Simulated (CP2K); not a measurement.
# PM3 run of SnH3ClO (SMILES [OH][SnH2][Cl])

Aim: the vertical singlet–triplet gap of SnH3ClO at PM3, from 2 runs. 

The calculation is run with CP2K 2026.2.

## 1. The structure to begin with

SnH3ClO has 6 atoms, charge 0, and is taken as a singlet. SMILES: `[OH][SnH2][Cl]`. The shape is that of a PBE0-D4/def2-TZVP optimisation. This is one conformer, not always the lowest.

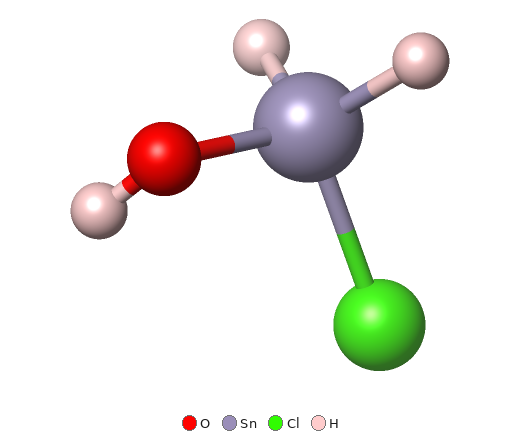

Viewed from a chosen angle; oxygen red, tin purple, chlorine green, hydrogen pink.

## 2. The energy at PM3

File qs.inp:

```
&GLOBAL
  PROJECT_NAME qs
  RUN_TYPE ENERGY
  PRINT_LEVEL MEDIUM
&END GLOBAL
&FORCE_EVAL
  METHOD QUICKSTEP
  &DFT
    CHARGE 0
    MULTIPLICITY 1
    &QS
      METHOD PM3
      EPS_DEFAULT 1.0E-10
      &SE
        &COULOMB
          CUTOFF [angstrom] 50
          RC_RANGE [angstrom] 0
        &END COULOMB
        &EXCHANGE
          CUTOFF [angstrom] 50
          RC_RANGE [angstrom] 0
        &END EXCHANGE
      &END SE
    &END QS
    &POISSON
      PERIODIC NONE
      POISSON_SOLVER ANALYTIC
    &END POISSON
    &SCF
      SCF_GUESS ATOMIC
      EPS_SCF 1.0E-06
      MAX_SCF 40
      &OT ON
        MINIMIZER DIIS
        PRECONDITIONER FULL_ALL
      &END OT
      &OUTER_SCF
        EPS_SCF 1.0E-06
        MAX_SCF 5
      &END OUTER_SCF
    &END SCF
    &PRINT
      &MOMENTS
        PERIODIC F
        REFERENCE COM
        MAX_MOMENT 1
      &END MOMENTS
      &MO_CUBES
        NLUMO 3
        NHOMO -1
        WRITE_CUBE F
      &END MO_CUBES
      &HIRSHFELD OFF
      &END HIRSHFELD
    &END PRINT
  &END DFT
  &SUBSYS
    &CELL
      ABC [angstrom] 11.2 10.5 10.8
      PERIODIC NONE
    &END CELL
    &COORD
      O     -1.416300    -0.543200    -0.285000
      Sn     0.233200     0.397600     0.167300
      Cl     1.828000    -1.233600     0.640800
      H     -1.308200    -1.198200    -0.978800
      H      0.825300     1.259600    -1.174900
      H     -0.120000     1.253900     1.584400
    &END COORD
    &TOPOLOGY
      &CENTER_COORDINATES
      &END CENTER_COORDINATES
    &END TOPOLOGY
  &END SUBSYS
&END FORCE_EVAL
```

Launch:

```sh
$ OMP_NUM_THREADS=1 cp2k.psmp -i qs.inp -o qs.out
```

What it wrote:

```text
CP2K| version string:                                       CP2K version 2026.2
[...]
 GLOBAL| Method name                                                        CP2K
[...]
 GLOBAL| Run type                                                         ENERGY
[...]
                             - Atoms:                                          6
[...]
                             - Spherical basis functions:                     15
[...]
 Number of electrons:                                                         20
[...]
     1 OT DIIS     0.15E+00    0.0     0.34494268       -24.6876390096 -2.47E+01
[...]
     3 OT DIIS     0.15E+00    0.0     0.00000049       -27.1435903802 -8.09E-11
  *** SCF run converged in     3 steps ***
  Core-core repulsion energy [eV]:                            788.20136592361735
  Core Hamiltonian energy [eV]:                             -1155.40088978183690
  Two-electron integral energy [eV]:                         -742.83026644272343
  Electronic energy [eV]:                                   -1526.81602300319855
  Total energy [eV]:                                         -738.61465707958121
  Atomic reference energy [eV]:                               736.39370148030582
  Heat of formation [kcal/mol]:                               -51.21645688748297
[...]
 SE_DIPOLE| Moment [Debye]          0.67478310      -2.29209222       1.25896759
 SE_DIPOLE| Derivative [a.u.]       0.00000000       0.00000000       0.00000000
 *** WARNING in qs_scf_post_se.F:140 :: Printing of MO cube files not ***
 *** implemented for Semi-Empirical method.                           ***
 ENERGY| Total FORCE_EVAL ( QS ) energy [hartree]            -27.143590380157008
[...]
```

Run time: 1.9 s. Hardware: 1 thread of Intel Xeon Platinum 8259CL at 2.50GHz (Skylake/Cascade Lake), shared host; peak memory 0.19 GiB.

## 3. The triplet at the same level

File run.inp:

```
&GLOBAL
  PROJECT_NAME run
  RUN_TYPE ENERGY
  PRINT_LEVEL MEDIUM
&END GLOBAL

&FORCE_EVAL
  METHOD QS
  &DFT
    MULTIPLICITY 3
    UKS T
    ! Quickstep
    &QS
      METHOD PM3
      EPS_DEFAULT 1.0E-10
      &SE
        &COULOMB
          CUTOFF [angstrom] 50
          RC_RANGE [angstrom] 0
        &END COULOMB
        &EXCHANGE
          CUTOFF [angstrom] 50
          RC_RANGE [angstrom] 0
        &END EXCHANGE
      &END SE
    &END QS
    ! isolated system
    &POISSON
      PERIODIC NONE
      POISSON_SOLVER ANALYTIC
    &END POISSON
    ! SCF settings
    &SCF
      SCF_GUESS ATOMIC
      EPS_SCF 1.0E-06
      MAX_SCF 30
      &OT
        MINIMIZER DIIS
        PRECONDITIONER FULL_SINGLE_INVERSE
      &END OT
      &OUTER_SCF
        EPS_SCF 1.0E-06
        MAX_SCF 10
      &END OUTER_SCF
    &END SCF
    &PRINT
      &MOMENTS
        PERIODIC F
        REFERENCE COM
        MAX_MOMENT 1
      &END MOMENTS
      &MO_CUBES
        NLUMO 3
        NHOMO -1
        WRITE_CUBE F
      &END MO_CUBES
      &HIRSHFELD OFF
      &END HIRSHFELD
    &END PRINT
  &END DFT
  &SUBSYS
    &CELL
      ABC 11.2 10.5 10.8
      PERIODIC NONE
    &END CELL
    &COORD
      O     -1.416300    -0.543200    -0.285000
      Sn     0.233200     0.397600     0.167300
      Cl     1.828000    -1.233600     0.640800
      H     -1.308200    -1.198200    -0.978800
      H      0.825300     1.259600    -1.174900
      H     -0.120000     1.253900     1.584400
    &END COORD
    &TOPOLOGY
      &CENTER_COORDINATES
      &END CENTER_COORDINATES
    &END TOPOLOGY
  &END SUBSYS
&END FORCE_EVAL
```

Launch:

```sh
$ OMP_NUM_THREADS=1 cp2k.psmp -i run.inp -o run.out
```

What it wrote:

```text
CP2K| version string:                                       CP2K version 2026.2
[...]
 GLOBAL| Method name                                                        CP2K
[...]
 GLOBAL| Run type                                                         ENERGY
[...]
                             - Atoms:                                          6
[...]
                             - Spherical basis functions:                     15
[...]
 Number of electrons:                                                         11
[...]
     1 OT DIIS     0.80E-01    0.0     0.20222066       -24.6409046526 -2.46E+01
[...]
    28 OT DIIS     0.80E-01    0.0     0.00000093       -27.0440774616 -1.42E-10
  *** SCF run converged in    28 steps ***
  Core-core repulsion energy [eV]:                            788.20136592361735
  Core Hamiltonian energy [eV]:                             -1155.27211086223633
  Two-electron integral energy [eV]:                         -737.67205582820748
  Electronic energy [eV]:                                   -1524.10813877634018
  Total energy [eV]:                                         -735.90677285272284
  Atomic reference energy [eV]:                               736.39370148030582
  Heat of formation [kcal/mol]:                                11.22884179675769
[...]
 SE_DIPOLE| Moment [Debye]          1.06140148      -1.94397622       1.82408083
 SE_DIPOLE| Derivative [a.u.]       0.00000000       0.00000000       0.00000000
 *** WARNING in qs_scf_post_se.F:140 :: Printing of MO cube files not ***
 *** implemented for Semi-Empirical method.                           ***
 ENERGY| Total FORCE_EVAL ( QS ) energy [hartree]            -27.044077461551588
[...]
```

Run time: 8.4 s. Hardware: 1 thread of Intel Xeon Platinum 8259CL at 2.50GHz (Skylake/Cascade Lake), shared host; peak memory 0.19 GiB.

## 4. Outcome

Level: PM3.

| quantity | value |
| --- | --- |
| singlet: total energy | -27.14359 Eh |
| singlet: dipole moment | 2.70 D |
| singlet: heat of formation | -51.2 kcal/mol |
| triplet: total energy | -27.04408 Eh |
| triplet: dipole moment | 2.87 D |
| triplet: heat of formation | 11.2 kcal/mol |
| vertical energy of the triplet above the singlet | 2.708 eV |

**Reading.** At this shape the triplet lies 2.71 eV (62 kcal/mol) above the singlet.
